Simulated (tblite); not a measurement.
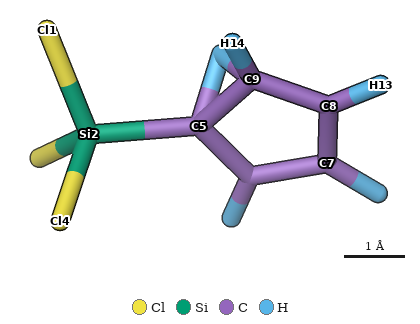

Figure 1. The starting structure (stick view, seen at a tilt; atoms are numbered from 1 in the order of the input).

C5H5Cl3Si: saddle-point search

The run: saddle-point search of C5H5Cl3Si. Method and program: GFN2-xTB saddle search (eigenvector following) and harmonic vibrations, gas phase (tblite 0.8.0).

### Input
```
{"job": {"xc": "GFN2-xTB", "basis": "xTB", "kind": "saddle"}, "charge": 0, "multiplicity": 1}
Cl     2.823344     1.813593     0.504433
Si     2.158975     0.016797    -0.177907
Cl     3.114096    -1.460480     0.819609
Cl     2.576380    -0.150998    -2.145316
C      0.313118    -0.059241     0.108449
C     -0.507463    -1.207508     0.079238
C     -1.832671    -0.830843    -0.007946
C     -1.926214     0.556826    -0.060115
C     -0.649077     1.103384     0.024707
H     -0.055770     0.693658     1.078174
H     -0.139774    -2.214555     0.128858
H     -2.669274    -1.504781    -0.037575
H     -2.836738     1.120581    -0.148662
H     -0.368932     2.123565    -0.165945
```

The first line tells a small driver script what to run in tblite; the rest is the geometry in Å.

Hardware: 1 CPU thread, shared host.

Launch command:
```bash
OMP_NUM_THREADS=1 python <driver script> task.json out
```

### Output
```
step      E/eV     max force
  0    -780.37986   0.1321
  1    -780.37919   0.0124
  2    -780.37920   0.0020
lowest wavenumbers (cm-1): -1095.8 21.6 69.4 75.7 130.7 134.6
```

### Trajectory as extended XYZ (Å, eV, eV/Å), 3 frames, from step=0 to step=2
```
14
Properties=species:S:1:pos:R:3:forces:R:3 step=0 energy=-780.37986
Cl    2.8233    1.8136    0.5044   -0.0040  -0.0070  -0.0140
Si    2.1590    0.0168   -0.1779    0.0220   0.0070   0.0030
Cl    3.1141   -1.4605    0.8196   -0.0170  -0.0020   0.0030
Cl    2.5764   -0.1510   -2.1453    0.0200   0.0120  -0.0150
C     0.3131   -0.0592    0.1084    0.0170  -0.0500  -0.0790
C    -0.5075   -1.2075    0.0792   -0.0180  -0.0040  -0.0170
C    -1.8327   -0.8308   -0.0079   -0.0140   0.0080  -0.0070
C    -1.9262    0.5568   -0.0601   -0.0020   0.0070  -0.0050
C    -0.6491    1.1034    0.0247    0.0300  -0.0310   0.0780
H    -0.0558    0.6937    1.0782   -0.0890   0.0960   0.0180
H    -0.1398   -2.2146    0.1289    0.0140  -0.0130   0.0110
H    -2.6693   -1.5048   -0.0376    0.0110  -0.0020   0.0160
H    -2.8367    1.1206   -0.1487    0.0180  -0.0040   0.0020
H    -0.3689    2.1236   -0.1659    0.0130  -0.0160   0.0060
14
Properties=species:S:1:pos:R:3:forces:R:3 step=1 energy=-780.37919
Cl    2.8370    1.7969    0.5374   -0.0020  -0.0080  -0.0030
Si    2.1583    0.0203   -0.1828    0.0080  -0.0020  -0.0030
Cl    3.0841   -1.4950    0.7851   -0.0050   0.0090  -0.0070
Cl    2.5913   -0.0933   -2.1522   -0.0020   0.0000   0.0120
C     0.3122   -0.0540    0.1127   -0.0020   0.0040  -0.0040
C    -0.5078   -1.2075    0.0977    0.0010  -0.0010   0.0000
C    -1.8314   -0.8343    0.0033   -0.0020   0.0040  -0.0010
C    -1.9270    0.5546   -0.0734    0.0000  -0.0070   0.0000
C    -0.6537    1.1026    0.0024    0.0010  -0.0090  -0.0030
H    -0.0517    0.6953    1.0699    0.0020   0.0010   0.0090
H    -0.1356   -2.2123    0.1672   -0.0020   0.0060  -0.0010
H    -2.6668   -1.5102   -0.0094    0.0030   0.0040   0.0000
H    -2.8382    1.1153   -0.1694    0.0010  -0.0010   0.0000
H    -0.3708    2.1215   -0.1886    0.0000  -0.0010  -0.0010
14
Properties=species:S:1:pos:R:3:forces:R:3 step=2 energy=-780.37920
Cl    2.8356    1.8000    0.5290    0.0000   0.0010   0.0010
Si    2.1583    0.0204   -0.1830   -0.0010   0.0000   0.0000
Cl    3.0853   -1.4890    0.7916    0.0010  -0.0010   0.0010
Cl    2.5917   -0.1031   -2.1508    0.0000   0.0000  -0.0020
C     0.3122   -0.0539    0.1125    0.0000   0.0000   0.0000
C    -0.5078   -1.2072    0.0942    0.0000  -0.0010   0.0000
C    -1.8315   -0.8339    0.0011    0.0000  -0.0010   0.0000
C    -1.9271    0.5550   -0.0715    0.0000   0.0010   0.0000
C    -0.6537    1.1027    0.0057    0.0000   0.0010  -0.0010
H    -0.0514    0.6928    1.0726    0.0010   0.0000   0.0010
H    -0.1357   -2.2121    0.1608    0.0000  -0.0010   0.0000
H    -2.6668   -1.5096   -0.0136    0.0000   0.0000   0.0000
H    -2.8382    1.1159   -0.1659    0.0000   0.0000   0.0000
H    -0.3708    2.1221   -0.1827    0.0000   0.0000   0.0000
```

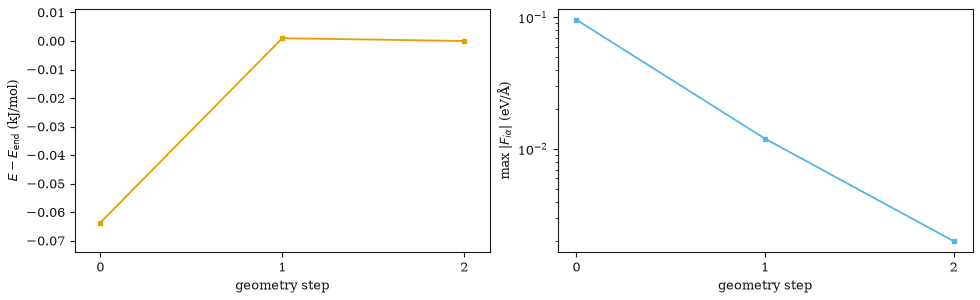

Figure 2. Progress of the saddle-point search, step by step (steps are counted from 0).

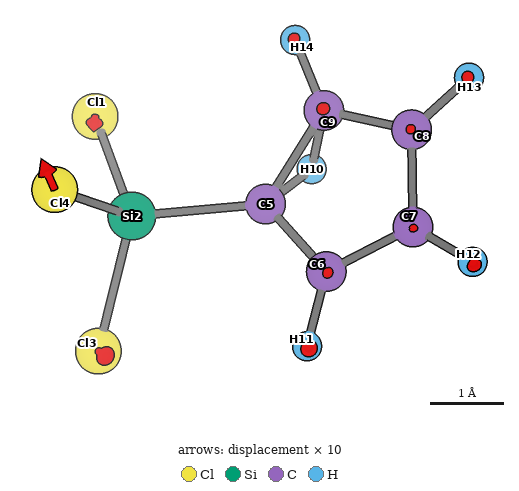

Figure 3. The starting structure with the displacements as red arrows, magnified 10 times (ball-and-stick view, seen at a tilt). The two geometries are laid on each other by the best rigid fit. Over 2 geometry steps the energy rises by 0.06 kJ/mol. The largest force component goes from 0.096 to 0.002 eV/Å. Cl4 moves most after the best rigid fit: 0.051 Å. By element the largest moves are Cl 0.051 Å, H 0.032 Å, C 0.020 Å, Si 0.006 Å. Among the contacts that change: C9–H10 1.277 → 1.292 Å, C5–H10 1.282 → 1.269 Å. (Atoms are counted from 1 in the order of the input.)

### Results in brief

| quantity | value |
| --- | --- |
| outcome | converged |
| total energy | −780.3792 eV |
| point group | C1 |
| wall time | 3.4 s |
| peak memory | 0.2 GiB |

Hardware used: one thread of Arm Neoverse V2. The machine was shared with other jobs.
